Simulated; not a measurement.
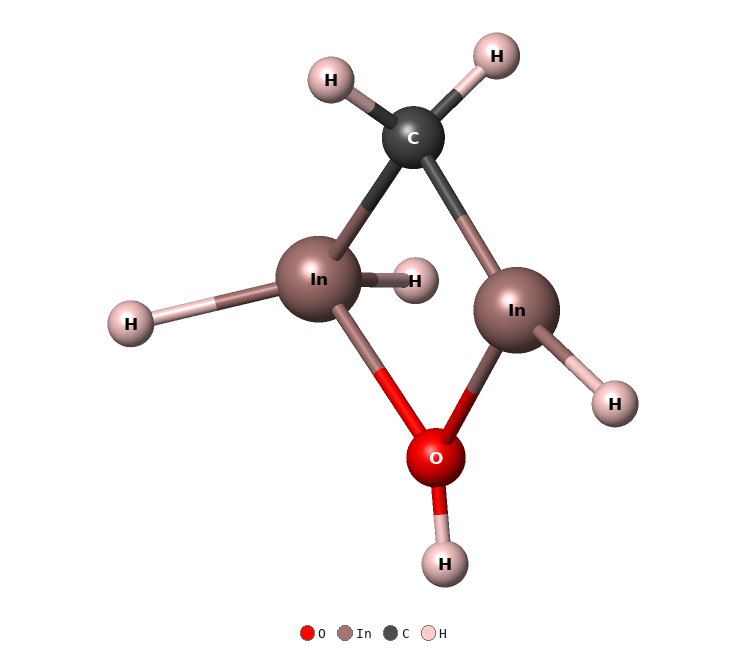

Harmonic vibrations computed with RKS PBE0-D4/def2-TZVP, core potentials on In at a stationary point of the same level.

Q: Is this a minimum or a saddle point?

A: A minimum: no imaginary frequency, and the lowest mode lies at 53 cm⁻¹.

Q: List the wavenumbers.

A: 24 modes: 53, 162, 262, 272, 316, 371, 404, 444, 457, 529, 554, 582, 584, 599, 747, 845, 870, 1373, 1780, 1788, 1859, 3078, 3144, 3917 cm⁻¹.

Run time: the PBE0-D4/def2-TZVP vibrational analysis behind this took 73 s of wall time on one NVIDIA H100 GPU, with 2 threads of AMD EPYC 7R13. Shared host and GPU; development build.
